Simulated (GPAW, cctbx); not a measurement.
## ZnCd3S4: deformation density and structure factors from DFT

Question: by how much does bonding change the structure factors of ZnCd3S4?

The cell is our own: ordered zincblende alloy in the eight-atom cube, 3 of 4 Zn sites given to Cd. All numbers below are calculated.

## Step 1: Find the equilibrium geometry

The density hangs on the geometry, so cell and atoms are relaxed first, with the symmetry held. The cutoff is set higher than for the density because stress converges slowly with plane waves.

Settings: GPAW 26.7.0, PBE, 650 eV, 4×4×4 k-points, Fermi–Dirac width 0.02 eV, BFGS to 0.02 eV/Å.

```text
cell
1.0
     5.817500000    0.000000000    0.000000000
     0.000000000    5.817500000    0.000000000
     0.000000000    0.000000000    5.817500000
Cd S Zn
3 4 1
Direct
0.000000000 0.000000000 0.500000000
0.000000000 0.500000000 0.000000000
0.500000000 0.000000000 0.000000000
0.250000000 0.250000000 0.750000000
0.250000000 0.750000000 0.250000000
0.750000000 0.250000000 0.250000000
0.750000000 0.750000000 0.750000000
0.500000000 0.500000000 0.500000000
```

```console
$ OMP_NUM_THREADS=1 mpirun -n 4 gpaw python run.py > gpaw.log
```

```text
BFGS:    0      -25.616455        1.006687
BFGS:    1      -25.671601        0.909941
BFGS:    2      -25.881830        0.199735
BFGS:    3      -25.890213        0.084730
...
BFGS:    6      -25.892264        0.046343
BFGS:    7      -25.893066        0.036469
BFGS:    8      -25.893308        0.013278
cell  5.7969 5.7969 5.7969  90.00 90.00 90.00
volume 194.797 A^3, largest force 0.008 eV/A, largest stress 0.01 GPa
```

After 8 steps the volume has changed by -1.1 % and the energy by -0.277 eV; the largest stress left is 0.01 GPa. It took 3.6 min on 4 cores of Arm Neoverse V2 (shared host), peak memory 1.2 GiB.

Relaxed structure: P-43m (no. 215), a = 5.7969 Å, b = 5.7969 Å, c = 5.7969 Å, α = 90.00°, β = 90.00°, γ = 90.00°.

| atom | mult. | x | y | z |
| --- | --- | --- | --- | --- |
| Cd1 | 3 | 0 | 0 | 1/2 |
| Zn1 | 1 | 1/2 | 1/2 | 1/2 |
| S1 | 4 | 0.2630 | 0.2630 | 0.7370 |

## Step 2: The all-electron density

X-rays see the whole electron density, so the PAW density is rebuilt with its core regions. Subtracting spherical free atoms from the same code cancels the cores and leaves the deformation density Δρ, the part due to bonding.

Settings: PBE, 600 eV, 4×4×4 k-points, Fermi–Dirac width 0.02 eV; primitive cell of 8 atoms.

```console
$ OMP_NUM_THREADS=1 mpirun -n 4 gpaw python run.py > gpaw.log
```

```text
|iter:   1|       0s |  -27.760893 | +0.16 |       |
|iter:   2|       2s |  -27.392282 | -0.70 | -1.12 |
|iter:   3|       3s |  -25.951676 | -0.24 | -1.17 |
...
|iter:  14|      23s |  -25.887653c| -6.75 | -6.51c|
|iter:  15|      24s |  -25.887653c| -7.20 | -6.82c|
|iter:  16|      26s |  -25.887653c| -7.50c| -6.55c|
```

```text
grid (70, 70, 70)  electrons 238.000  moved by bonding 1.853 e
deformation density beyond 0.5 A of the nuclei: max 0.121, min -0.076 e/A^3
atom        x       y       z   Voronoi charge  moment
Cd1    0.0000  0.0000  0.5000      0.362       0.00
Cd2    0.0000  0.5000  0.0000      0.362       0.00
Cd3    0.5000  0.0000  0.0000      0.362       0.00
Zn4    0.5000  0.5000  0.5000      0.299       0.00
S 5    0.2630  0.2630  0.7370     -0.346       0.00
S 6    0.2630  0.7370  0.2630     -0.346       0.00
S 7    0.7370  0.2630  0.2630     -0.346       0.00
S 8    0.7370  0.7370  0.7370     -0.346       0.00
mean inner potential of superposed free atoms 13.117 V
total magnetic moment 0.000 muB
```

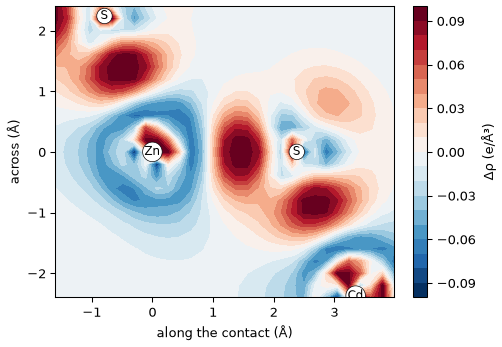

Deformation density in a plane through the shortest contact of the Zn atom at the origin; red gains electrons, blue loses them.

S gains most (-0.35 e) and Cd loses most (+0.36 e); S is the most electronegative element, but the order of the others doesn't follow electronegativity. Such charges fall far short of formal ones, since overlapping free atoms already put density on their neighbours. Along the shortest contact from the Zn atom at the map's origin, Zn–S at 2.38 Å, Δρ is +0.09 e/Å³ at the midpoint and highest, +0.12, 1.48 Å from Zn (points within 0.5 Å of a nucleus left out): a bond charge, the mark of covalency, pulled towards S. At the midpoints of other shortest contacts it is +0.06 (Cd–S, 2.56 Å) e/Å³. Point values carry grid noise of about 0.01 e/Å³. The run needed 16 iterations, 34 s.

## Step 3: Structure factors

The Fourier components of Δρ, added to those of the free atoms, give the static X-ray structure factors; the Mott–Bethe relation turns them into the Fourier components V of the potential that fast electrons feel.

```text
static structure factors of the conventional cell: F in electrons, V (Mott-Bethe) in volts
   h  k  l      d  |F| table  |F| free   |F| DFT   change   |V| free  |V| DFT  change %
   0  1  0  5.7969    12.372    12.393    12.291   -0.102     0.317    0.398     25.5
   0  1  1  4.0990    16.061    16.076    16.091    0.015     0.593    0.587     -1.0
   1  1  1  3.3468   160.026   160.045   160.008   -0.037     6.788    6.747     -0.6
   0  2  0  2.8984   100.090    99.924    99.160   -0.764     2.159    2.310      7.0
   0  2  1  2.5925    18.447    18.479    18.528    0.049     0.737    0.729     -1.1
   1  2  1  2.3666    16.242    16.284    16.294    0.010     0.656    0.655     -0.2
   0  2  2  2.0495   170.911   170.685   170.580   -0.105     6.487    6.497      0.2
   1  2  2  1.9323    10.292    10.363    10.426    0.063     0.237    0.232     -2.2
   0  3  0  1.9323    22.766    22.861    22.874    0.013     0.933    0.932     -0.1
   0  3  1  1.8331    13.789    13.874    13.918    0.044     0.426    0.422     -0.8
   1  3  1  1.7478   128.214   127.944   127.834   -0.110     4.116    4.127      0.3
   2  2  2  1.6734    85.905    85.568    86.032    0.464     1.775    1.745     -1.7
   0  3  2  1.6078     3.852     3.931     4.016    0.084     0.073    0.078      7.0
   1  3  2  1.5493    12.688    12.771    12.821    0.050     0.392    0.390     -0.4
```

The largest X-ray change is -0.76 e on 020, 0.8 % of |F|. For electrons V goes as (Z − F)/g², so a change of F counts against Z − F, which is small at low angle and wherever the atoms' terms cancel: |V| of 010 moves by +25.5 % (0.32 to 0.40 V) against -0.8 % in |F|. The last three rows still change by up to 0.46 e; the table stops while the angles are still low. The tabulated Hartree–Fock atoms differ from the free DFT atoms by up to 0.34 e, so the choice of reference atom matters too.

## Step 4: Answer

Bonding moves 1.85 e in the primitive cell of ZnCd3S4 and changes the structure factors of the conventional cell in the table above by at most 0.76 e (020, 0.8 %), and among reflections above 2 % of the strongest by up to 2.1 % (032). The shortest bond, Zn–S, has Δρ = +0.09 e/Å³ at its midpoint, a covalent bond charge. Limits: static density, frozen cores, no spin–orbit coupling.

[Outputs are excerpts: Python notices, other lines and further rows are left out; steps that failed or that the build refused (PBEsol, TPSS) are not shown.]

[Logs are printed without paths, hosts, clocks, repeated set-up lines and the standing remarks that a program may print on its own settings, such as how far it seeks lower states.]
